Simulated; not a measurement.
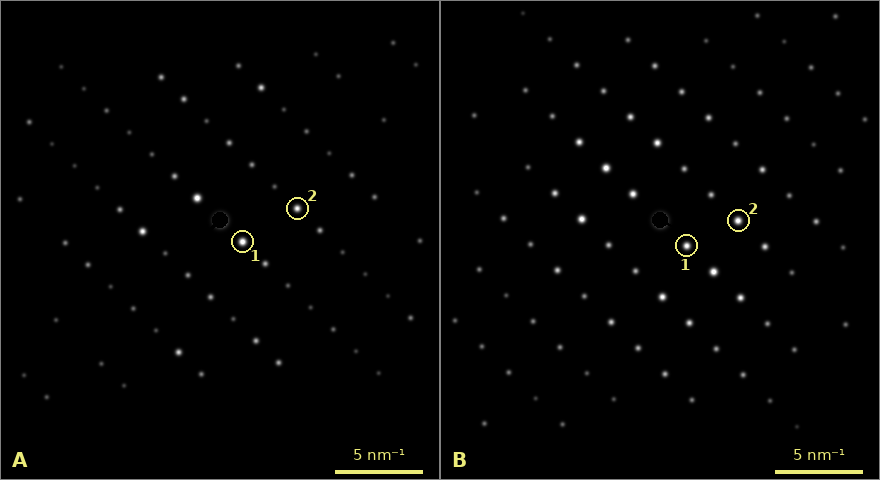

Kinematic electron diffraction patterns (300 kV, B = 0.5 Å², same scale) along [011] of the run's own cell, for the start and the end of one relaxation of Li3B with DFT PBE, scalar-relativistic, plane waves, PAW. k mesh 8×10×8. The start is a generated model structure, and the relaxation ends in the nearest stationary point of its symmetry, not necessarily the ground state. Spot 1 is -1 0 0 and spot 2 is -2 -1 1 in both.

Start structure:

```yaml
crystal:
  lattice:
    - [5.29875, 0.00000, 0.00000]
    - [0.00000, 4.04673, 0.00000]
    - [-2.59138, 0.00000, 4.67616]
  atoms:
    - { symbol: Li, position: [0.23718, 0.25000, 0.12563] }
    - { symbol: Li, position: [0.12571, 0.75000, 0.38914] }
    - { symbol: Li, position: [0.39274, 0.25000, 0.75871] }
    - { symbol: Li, position: [0.76282, 0.75000, 0.87437] }
    - { symbol: Li, position: [0.87429, 0.25000, 0.61086] }
    - { symbol: Li, position: [0.60726, 0.75000, 0.24129] }
    - { symbol: B, position: [0.82671, 0.25000, 0.16393] }
    - { symbol: B, position: [0.17329, 0.75000, 0.83607] }
```

Which pattern belongs to the start structure, and which to the relaxed one?

B is the start: its cell gives d(1) = 4.635 Å, d(2) = 2.216 Å and an angle of 43.4°. A is the relaxed structure, with d(1) = 5.497 Å (+18.6 %), d(2) = 2.216 Å (-0.0 %) and 52.4°.

Name reflections whose intensity changes strongly on relaxation.

2 3 -3, 3 -2 2, 5 2 -2 fade out of sight; 3 0 0 goes from 49 to 1.9 % of the strongest spot; 2 2 -2 goes from 25 to 0.79 % of the strongest spot; 2 -1 1 goes from 33 to 1.6 % of the strongest spot.

What did the relaxation do to the structure and the energy?

The volume changed by +15.1 % to 14.43 Å³ an atom; with the mean shift removed, the atoms moved by up to 1.60 Å relative to the cell; the space group stayed P2_1/m (No. 11); the free energy fell by 430 meV an atom. Relaxed cell: a = 6.431 Å, b = 3.062 Å, c = 6.857 Å, α = 90.00°, β = 121.27°, γ = 90.00°.

Run time: the PBE cell relaxation behind this (8 atoms in its input) needed 9.5 min of wall time on one thread of Intel Xeon Platinum 8488C (Sapphire Rapids), with a peak memory of 0.74 GiB. Command: `dft run input.yaml --threads 1 --pin off --max-ram 2560MiB --backend cpu --events-out ev --progress --plain --runs-dir out`. The host was shared, so the time is rough. The program was a development build.
